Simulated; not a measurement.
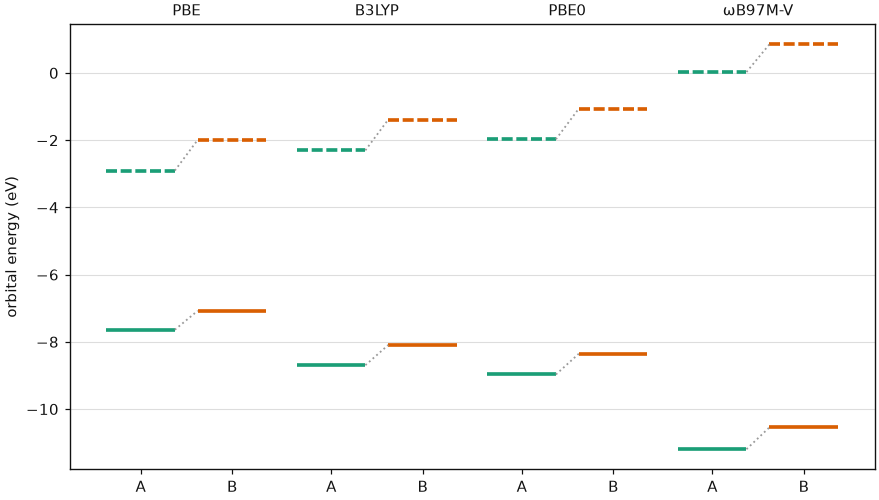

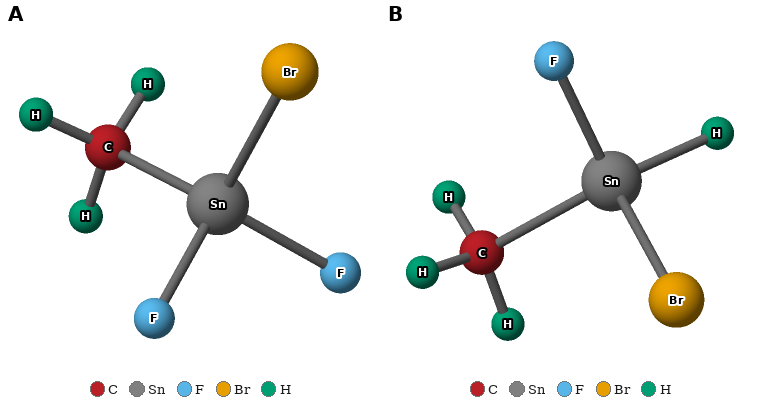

One change: A, CH₃BrF₂Sn (SMILES [CH3][Sn]([F])([F])[Br]), becomes B, CH₄BrFSn (SMILES [CH3][Sn@@H]([F])[Br]). F on Sn is replaced by H. HOMO (solid) and LUMO (dashed) computed in def2-TZVPP at PBE0-D4/def2-TZVP geometries, both minima by their frequencies, gas phase. Empty levels above zero depend strongly on the basis.

> What does the change do to HOMO and LUMO?

PBE: the HOMO rises by 0.56 eV, the LUMO rises by 0.91 eV, and the separation goes from 4.73 to 5.08 eV. B3LYP: the HOMO rises by 0.60 eV, the LUMO rises by 0.92 eV, and the separation goes from 6.39 to 6.71 eV. PBE0: the HOMO rises by 0.62 eV, the LUMO rises by 0.91 eV, and the separation goes from 7.00 to 7.29 eV. ωB97M-V: the HOMO rises by 0.65 eV, the LUMO rises by 0.82 eV, and the separation goes from 11.22 to 11.40 eV.

> Do the functionals agree on the effect?

They agree on the direction for both levels; the HOMO shift lies between 0.56 and 0.65 eV and the LUMO shift between 0.82 and 0.92 eV, while the separations themselves differ by up to 6.5 eV between functionals.

Note: core potentials past krypton; spin-orbit coupling is left out, and with Sn it can shift these values.
